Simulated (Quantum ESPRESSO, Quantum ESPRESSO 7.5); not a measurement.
## antimonene, 2 layers, AB stacking, stepped through the field along the normal

What law, if any, do the results for antimonene, 2 layers, AB stacking follow against the field along the normal?

Method: plane-wave DFT, PBE, GBRV ultrasoft pseudopotentials (geometry by pw.x at PBE-D3(BJ), GBRV ultrasoft), in Quantum ESPRESSO 7.5.

## (1) The starting structure

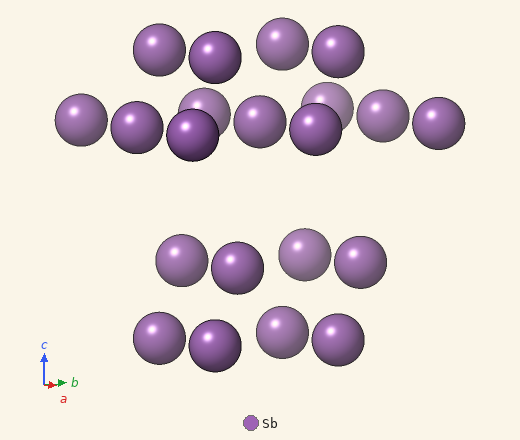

The cell as given, from the side, with the c axis up (antimony purple). 2×2×1 cells are drawn. Some periodic images of atoms are drawn too.

The cell holds 4 atoms: 4 Sb. Its edges and angles: a = 4.120 Å, b = 4.120 Å, c = 23.500 Å, α = 90.0°, β = 90.0°, γ = 120.0°. It derives from Sb. Vacuum lies along c.

Set-up: Cell and atoms are relaxed without a field with a D3(BJ) correction and then held. Sawtooth field with dipole correction, 17 Å of vacuum in the starting cell, Fermi-Dirac smearing of 0.002 Ry; bands along a path at each field.

Members -0.05, 0.1, -0.1, 0.2, -0.2, 0.3 and -0.3 took the same steps and show in the table alone.

This sheet is a model structure: its symmetry is held, and its stability is not tested here.

## (2) Relaxing cell and ions of the reference

What the set-up leaves free in this member is relaxed.

Contents of ref.relax.in:

```
&control
  prefix = 'ref.relax'
  outdir = './out'
  pseudo_dir = './pseudo'
  nstep = 80
  forc_conv_thr = 0.0004
  calculation = 'vc-relax'
  etot_conv_thr = 1e-06
/
&system
  ibrav = 0
  nat = 4
  ntyp = 1
  ecutwfc = 50
  ecutrho = 250
  vdw_corr = 'grimme-d3'
  dftd3_version = 4
  occupations = 'smearing'
  smearing = 'fd'
  degauss = 0.004
/
&electrons
  conv_thr = 1e-09
  mixing_beta = 0.4
  electron_maxstep = 120
  mixing_mode = 'plain'
/
&ions
/
&cell
  cell_dofree = '2Dxy'
  press_conv_thr = 0.3
/
ATOMIC_SPECIES
  Sb  121.7600  sb_pbe_v1.4.uspp.F.UPF
CELL_PARAMETERS angstrom
  4.12000000000000 0.00000000000000 0.00000000000000
  -2.06000000000000 3.56802466359189 0.00000000000000
  0.00000000000000 0.00000000000000 23.50000000000000
ATOMIC_POSITIONS crystal
  Sb  0.666666666700 0.333333333300 0.361702127660
  Sb  0.333333333300 0.666666666700 0.431914893617
  Sb  0.000000000000 0.000000000000 0.568085106383
  Sb  0.666666666700 0.333333333300 0.638297872340
K_POINTS automatic
  12 12 1 0 0 0
```

Started as:

```bash
$ OMP_NUM_THREADS=1 mpirun -n 4 pw.x -nk 4 -in ref.relax.in > ref.relax.out
```

Output:

```text
Program PWSCF v.7.5 starts
[citation notice left out]

     Parallel version (MPI & OpenMP), running on       4 processor cores
     Number of MPI processes:                 4
     Threads/MPI process:                     1

     MPI processes distributed on     1 nodes
[...]
Current dimensions of program PWSCF are:
     Max number of different atomic species (ntypx) = 10
     Max number of k-points (npk) =  40000
     Max angular momentum in pseudopotentials (lmaxx) =  4
     Message from routine setup:
     using ibrav=0 with symmetry is DISCOURAGED, use correct ibrav instead

     K-points division:     npool     =       4
     Subspace diagonalization in iterative solution of the eigenvalue problem:
     a serial algorithm will be used

     G-vector sticks info
     --------------------
     sticks:   dense  smooth     PW     G-vecs:    dense   smooth      PW
     Sum        1039     847    241               155773   111553   17351

     Using Slab Decomposition

     bravais-lattice index     =            0
     lattice parameter (alat)  =       7.7857  a.u.
     unit-cell volume          =    2331.2536 (a.u.)^3
     number of atoms/cell      =            4
     number of atomic types    =            1
     number of electrons       =        60.00
     number of Kohn-Sham states=           36
     kinetic-energy cutoff     =      50.0000  Ry
     charge density cutoff     =     250.0000  Ry
     scf convergence threshold =      1.0E-09
     mixing beta               =       0.4000
     number of iterations used =            8  plain     mixing
     energy convergence thresh.=      1.0E-06
     force convergence thresh. =      4.0E-04
     press convergence thresh. =      3.0E-01
     Exchange-correlation=  SLA  PW   PBX  PBC
                           (   1   4   3   4   0   0   0)
     nstep                     =           80

     celldm(1)=   7.785672  celldm(2)=   0.000000  celldm(3)=   0.000000
     celldm(4)=   0.000000  celldm(5)=   0.000000  celldm(6)=   0.000000

     crystal axes: (cart. coord. in units of alat)
               a(1) = (   1.000000   0.000000   0.000000 )
               a(2) = (  -0.500000   0.866025   0.000000 )
               a(3) = (   0.000000   0.000000   5.703883 )

     reciprocal axes: (cart. coord. in units 2 pi/alat)
               b(1) = (  1.000000  0.577350 -0.000000 )
               b(2) = (  0.000000  1.154701  0.000000 )
               b(3) = (  0.000000 -0.000000  0.175319 )

     PseudoPot. # 1 for Sb read from file:
     ./pseudo/sb_pbe_v1.4.uspp.F.UPF
     Pseudo is Ultrasoft + core correction, Zval = 15.0
     Generated by new atomic code, or converted to UPF format
     Using radial grid of  891 points,  6 beta functions with:
                l(1) =   0
                l(2) =   0
                l(3) =   1
                l(4) =   1
                l(5) =   2
                l(6) =   2
     Q(r) pseudized with  8 coefficients,  rinner =    1.350   1.350   1.350
                                                       1.350   1.350

     atomic species   valence    mass     pseudopotential
     Sb               15.00   121.76000     Sb( 1.00)

     12 Sym. Ops., with inversion, found ( 6 have fractional translation)

   Cartesian axes

     site n.     atom                  positions (alat units)
         1        Sb     tau(   1) = (   0.5000000   0.2886751   2.0631068  )
         2        Sb     tau(   2) = (  -0.0000000   0.5773503   2.4635922  )
         3        Sb     tau(   3) = (   0.0000000   0.0000000   3.2402913  )
         4        Sb     tau(   4) = (   0.5000000   0.2886751   3.6407767  )

     --------------------------------------------
     DFT-D3 Dispersion Correction (3-body terms):
     --------------------------------------------
       Reference C6 values for interpolation:

         atom   Coordination number   C6
         Sb         0.000           985.88
         Sb         0.975           946.94
         Sb         1.952           896.11
         Sb         2.932           834.76

       Values used:

         atom   Coordination number  R0_AB[au]  C6      C8
         Sb         3.116            3.794    835.06  89613.12
         Sb         3.344            3.794    834.81  89586.01
         Sb         3.344            3.794    834.81  89586.01
         Sb         3.116            3.794    835.06  89613.12

         Molecular C6 ( Ry / a.u.^6 ) =     13358.96

     number of k points=    19  Fermi-Dirac smearing, width (Ry)=  0.0040
                       cart. coord. in units 2pi/alat
        k(    1) = (   0.0000000   0.0000000   0.0000000), wk =   0.0138889
        k(    2) = (   0.0000000   0.0962250   0.0000000), wk =   0.0833333
        k(    3) = (   0.0000000   0.1924501   0.0000000), wk =   0.0833333
        k(    4) = (   0.0000000   0.2886751   0.0000000), wk =   0.0833333
        k(    5) = (   0.0000000   0.3849002   0.0000000), wk =   0.0833333
        k(    6) = (   0.0000000   0.4811252   0.0000000), wk =   0.0833333
        k(    7) = (   0.0000000  -0.5773503   0.0000000), wk =   0.0416667
        k(    8) = (   0.0833333   0.1443376   0.0000000), wk =   0.0833333
        k(    9) = (   0.0833333   0.2405626   0.0000000), wk =   0.1666667
        k(   10) = (   0.0833333   0.3367877   0.0000000), wk =   0.1666667
[...]
k(   19) = (   0.3333333   0.5773503   0.0000000), wk =   0.0277778

     Dense  grid:   155773 G-vectors     FFT dimensions: (  45,  45, 225)

     Smooth grid:   111553 G-vectors     FFT dimensions: (  36,  36, 200)

     Estimated max dynamical RAM per process >     279.76 MB

     Estimated total dynamical RAM >    1004.93 MB

     Check: negative core charge=   -0.000004

     Initial potential from superposition of free atoms

     starting charge      55.9999, renormalised to      60.0000

     negative rho (up, down):  3.306E-04 0.000E+00
     Starting wfcs are   36 randomized atomic wfcs

     total cpu time spent up to now is        2.5 secs

     per-process dynamical memory:   150.9 Mb

     Self-consistent Calculation

     iteration #  1     ecut=    50.00 Ry     beta= 0.40
     Davidson diagonalization with overlap
     ethr =  1.00E-02,  avg # of iterations =  6.1

     negative rho (up, down):  5.732E-08 0.000E+00

     total cpu time spent up to now is        6.4 secs

     total energy              =    -739.34481579 Ry
     estimated scf accuracy    <       4.34535608 Ry

     iteration #  2     ecut=    50.00 Ry     beta= 0.40
[...]
Davidson diagonalization with overlap
     ethr =  1.00E-06,  avg # of iterations =  4.0

     negative rho (up, down):  8.737E-05 0.000E+00

     total cpu time spent up to now is       61.9 secs

     total energy              =    -739.87554902 Ry
     estimated scf accuracy    <       0.00024630 Ry

[...]
iteration #  7     ecut=    50.00 Ry     beta= 0.40
[...]
negative rho (up, down):  8.846E-05 0.000E+00

[...]
End of self-consistent calculation

[...]
the Fermi energy is     0.8898 ev

!    total energy              =    -739.87566688 Ry
     estimated scf accuracy    <          9.5E-11 Ry
     smearing contrib. (-TS)   =      -0.00003551 Ry
     internal energy E=F+TS    =    -739.87563137 Ry

     The total energy is F=E-TS. E is the sum of the following terms:
     one-electron contribution =   -2822.91988158 Ry
     hartree contribution      =    1424.67615243 Ry
     xc contribution           =    -176.06899569 Ry
     ewald contribution        =     834.52588254 Ry
     DFT-D3 Dispersion         =      -0.08878907 Ry

     convergence has been achieved in   7 iterations

     negative rho (up, down):  8.846E-05 0.000E+00

     Forces acting on atoms (cartesian axes, Ry/au):

     atom    1 type  1   force =     0.00000000    0.00000000    0.00432265
     atom    2 type  1   force =    -0.00000000   -0.00000000    0.00190190
     atom    3 type  1   force =    -0.00000000   -0.00000000   -0.00190190
     atom    4 type  1   force =     0.00000000    0.00000000   -0.00432265

     Total force =     0.006679     Total SCF correction =     0.000075

     Computing stress (Cartesian axis) and pressure

     negative rho (up, down):  8.846E-05 0.000E+00
          total   stress  (Ry/bohr**3)                   (kbar)     P=       -2.89
  -0.00001363   0.00000000   0.00000000           -2.01        0.00        0.00
   0.00000000  -0.00001363   0.00000000            0.00       -2.01        0.00
   0.00000000   0.00000000  -0.00003165            0.00        0.00       -4.66

     Energy error            =      1.5E-04 Ry
     Gradient error          =      4.3E-03 Ry/Bohr
     Cell gradient error     =      2.0E+00 kbar

     number of scf cycles    =   3
     number of bfgs steps    =   2

     enthalpy           old  =    -739.8755214023 Ry
     enthalpy           new  =    -739.8756668829 Ry

     CASE: enthalpy          _new < enthalpy          _old

     new trust radius        =       0.0139924490 bohr
     new conv_thr            =       0.0000000001 Ry

     new unit-cell volume =   2320.97874 a.u.^3 (   343.93357 Ang^3 )
     density =      2.35147 g/cm^3

CELL_PARAMETERS (angstrom)
   4.110910614   0.000000000   0.000000000
  -2.055455307   3.560153025   0.000000000
   0.000000000   0.000000000  23.500000000

ATOMIC_POSITIONS (crystal)
Sb               0.6666666667        0.3333333333        0.3624182287
Sb               0.3333333333        0.6666666667        0.4319110028
Sb              -0.0000000000       -0.0000000000        0.5680889972
Sb               0.6666666667        0.3333333333        0.6375817713

[...]
NEW-OLD atomic charge density approx. for the potential
     New effective cutoffs (rho, wfc):  250.96   50.22

     Check: negative core charge=   -0.000004

     negative rho (up, down):  9.148E-05 0.000E+00

     total cpu time spent up to now is       80.2 secs

     per-process dynamical memory:   159.2 Mb

[...]
!    total energy              =    -739.87582033 Ry
[...]
Total force =     0.006681     Total SCF correction =     0.000032
[...]
number of bfgs steps    =   3
[...]
new trust radius        =       0.0209886735 bohr
[...]
!    total energy              =    -739.87597261 Ry
[...]
Total force =     0.010276     Total SCF correction =     0.000074
[...]
number of bfgs steps    =   4
[...]
new trust radius        =       0.0215759572 bohr
[...]
!    total energy              =    -739.87613538 Ry
[...]
Total force =     0.012920     Total SCF correction =     0.000094
[...]
number of bfgs steps    =   5
[...]
new trust radius        =       0.0237335529 bohr
[...]
!    total energy              =    -739.87634382 Ry
[...]
!    total energy              =    -739.88469161 Ry
[...]
Total force =     0.027432     Total SCF correction =     0.000108
[...]
number of bfgs steps    =  16
[...]
new trust radius        =       0.1293608382 bohr
[...]
Self-consistent Calculation

     iteration #  1     ecut=    50.00 Ry     beta= 0.40
     Davidson diagonalization with overlap
     ethr =  1.00E-06,  avg # of iterations = 10.3

     negative rho (up, down):  1.547E-04 0.000E+00

     total cpu time spent up to now is      526.3 secs

     total energy              =    -739.84773080 Ry
     estimated scf accuracy    <       0.08191823 Ry

[...]
iteration # 10     ecut=    50.00 Ry     beta= 0.40
[...]
negative rho (up, down):  5.226E-05 0.000E+00

[...]
End of self-consistent calculation

          k = 0.0000 0.0000 0.0000 ( 13893 PWs)   bands (ev):

   -28.7001 -28.7001 -28.6624 -28.6624 -28.6338 -28.6338 -28.6215 -28.6215
   -28.6179 -28.5992 -28.4466 -28.4466 -28.4453 -28.4453 -28.4124 -28.4118
   -28.3937 -28.3937 -28.3835 -28.3835 -11.6630 -10.8623  -7.3789  -5.3162
    -1.0455  -0.5563  -0.5563  -0.2285  -0.2285   0.4673   1.0546   1.8706
     1.8706   2.8099   3.0232   3.0232

          k = 0.0000 0.0942 0.0000 ( 13907 PWs)   bands (ev):

   -28.6997 -28.6971 -28.6620 -28.6606 -28.6333 -28.6326 -28.6216 -28.6207
   -28.6168 -28.5989 -28.4473 -28.4472 -28.4456 -28.4455 -28.4126 -28.4121
   -28.3962 -28.3940 -28.3866 -28.3838 -11.5911 -10.7943  -7.3512  -5.3906
    -1.3187  -1.0916  -0.7927  -0.7204  -0.2880   0.7914   1.3297   1.9325
     2.0121   2.7725   3.1777   3.3659

          k = 0.0000 0.1885 0.0000 ( 13901 PWs)   bands (ev):

   -28.6985 -28.6884 -28.6609 -28.6558 -28.6321 -28.6292 -28.6211 -28.6184
   -28.6138 -28.5982 -28.4492 -28.4487 -28.4468 -28.4466 -28.4132 -28.4131
   -28.4029 -28.3948 -28.3947 -28.3845 -11.3772 -10.5937  -7.2915  -5.6532
    -2.3589  -1.7050  -1.2283  -0.8219  -0.5337   0.1643   1.6072   2.2773
     2.2910   3.0185   3.5376   3.8154

          k = 0.0000 0.2827 0.0000 ( 13893 PWs)   bands (ev):

   -28.6970 -28.6756 -28.6594 -28.6498 -28.6302 -28.6247 -28.6196 -28.6151
   -28.6095 -28.5968 -28.4523 -28.4505 -28.4498 -28.4485 -28.4163 -28.4156
   -28.4099 -28.4051 -28.3957 -28.3854 -11.0268 -10.2727  -7.2877  -6.1431
    -3.2839  -2.0930  -1.6504  -1.0789  -0.8519  -0.3386   1.3293   2.4032
     2.4239   3.1283   3.9391   4.2243

          k = 0.0000 0.3770 0.0000 ( 13955 PWs)   bands (ev):

   -28.6954 -28.6613 -28.6579 -28.6447 -28.6279 -28.6201 -28.6174 -28.6117
   -28.6043 -28.5951 -28.4569 -28.4552 -28.4521 -28.4507 -28.4240 -28.4224
   -28.4119 -28.4107 -28.3968 -28.3863 -10.5541  -9.8649  -7.5172  -6.7366
    -3.8653  -2.1566  -1.9820  -1.7625  -1.1293  -0.4210   1.0120   2.3172
     2.4279   2.9124   4.1275   4.2370

          k = 0.0000 0.4712 0.0000 ( 13940 PWs)   bands (ev):

   -28.6942 -28.6567 -28.6510 -28.6390 -28.6274 -28.6168 -28.6149 -28.6091
   -28.6003 -28.5927 -28.4620 -28.4618 -28.4534 -28.4525 -28.4297 -28.4290
   -28.4124 -28.4123 -28.3976 -28.3869  -9.9975  -9.4820  -8.0061  -7.2525
    -4.0199  -2.4131  -2.1904  -2.0153  -1.3112  -0.5831   1.0274   1.9300
     2.3849   2.7833   4.1274   4.3821

[...]
k = 0.1632 0.4712 0.0000 ( 13888 PWs)
[key lines of the parts left out:]
total energy              =    -739.88571417 Ry
the Fermi energy is     0.9440 ev
convergence has been achieved in   8 iterations
```

Wall time 12 min (4 MPI ranks of Intel Xeon 6975P-C (Granite Rapids), shared host); peak memory 1.2 GiB; 48 min of CPU time.

Relaxation path (22 of 23):

```csv
step,energy less that of the first step (eV),largest force (eV/Å),volume (Å³)
1,0.0000,0.2180,345.46
2,-0.0025,0.1621,345.08
3,-0.0044,0.1111,344.64
4,-0.0065,0.1126,343.93
5,-0.0086,0.1847,342.82
6,-0.0108,0.2243,341.66
7,-0.0136,0.2373,340.48
8,-0.0177,0.2274,339.06
9,-0.0229,0.1848,337.34
10,-0.0286,0.0944,335.39
11,-0.0329,0.1229,334.47
13,-0.0477,0.3189,335.72
14,-0.0620,0.4174,337.69
15,-0.0803,0.5040,341.78
16,-0.1029,0.5045,348.71
17,-0.1272,0.3777,356.41
18,-0.1411,0.1963,360.11
19,-0.1463,0.0347,358.59
20,-0.1474,0.0081,357.11
21,-0.1474,0.0005,356.79
22,-0.1474,0.0001,356.77
23,-0.1516,0.0008,356.77
```

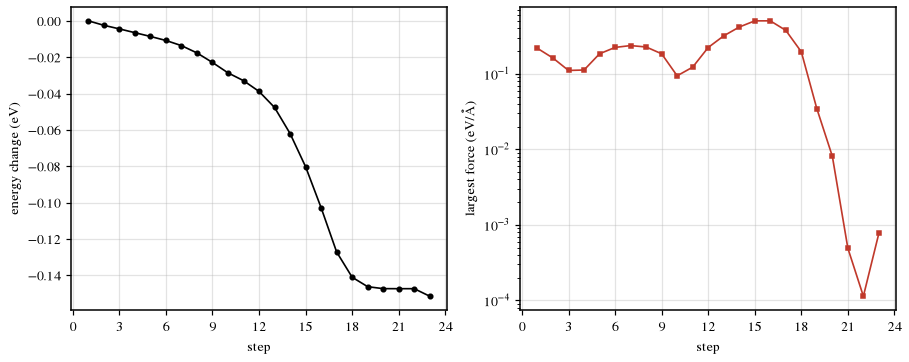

Energy and largest force along the relaxation.

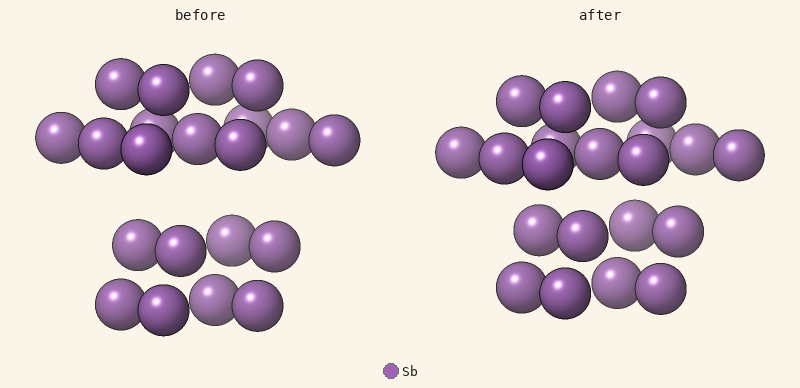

Before and after, at one scale.

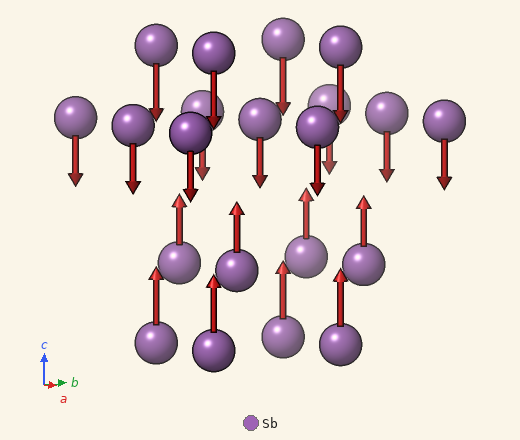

Displacements in the relaxation, exaggerated, measured against the changing cell; the longest in the cell stands for 0.50 Å. 2×2×1 cells are drawn. Some periodic images of atoms are drawn too.

```
cell as run  before  after  change
      a (Å)   4.120  4.187  +1.6 %
      b (Å)   4.120  4.187  +1.6 %
```

The atoms that moved most (Å, along periodic axes as changes of fractional coordinates times the final cell, across vacuum about the mean position):

```
atom     dx     dy      dz  length
 Sb1  0.000  0.000   0.501   0.501
 Sb4  0.000  0.000  -0.501   0.501
 Sb3  0.000  0.000  -0.439   0.439
 Sb2  0.000  0.000   0.439   0.439
```

 The last row is no step: it is a fresh SCF in the final cell with a new plane-wave basis, -4 meV from the row before.

This step gave:

```
free energy             : -10066.6684 eV
energy at zero smearing : -10066.6655 eV
Fermi energy            : 0.9443 eV
```

[end of part 1 of 4]

[Logs are printed without paths, hosts, clocks, repeated set-up lines and the standing remarks that a program may print on its own settings, such as how far it seeks lower states.]

[Hosts, paths, dates, database ids (printed as entryN), source tags and the programs' standing remarks are cut or masked in the printed files.]

[Maps of the electrostatic potential energy from the unnamed code leave out the sawtooth potential of an applied field or a dipole correction, so their vacuum need not be flat; planar profiles and work functions include it.]
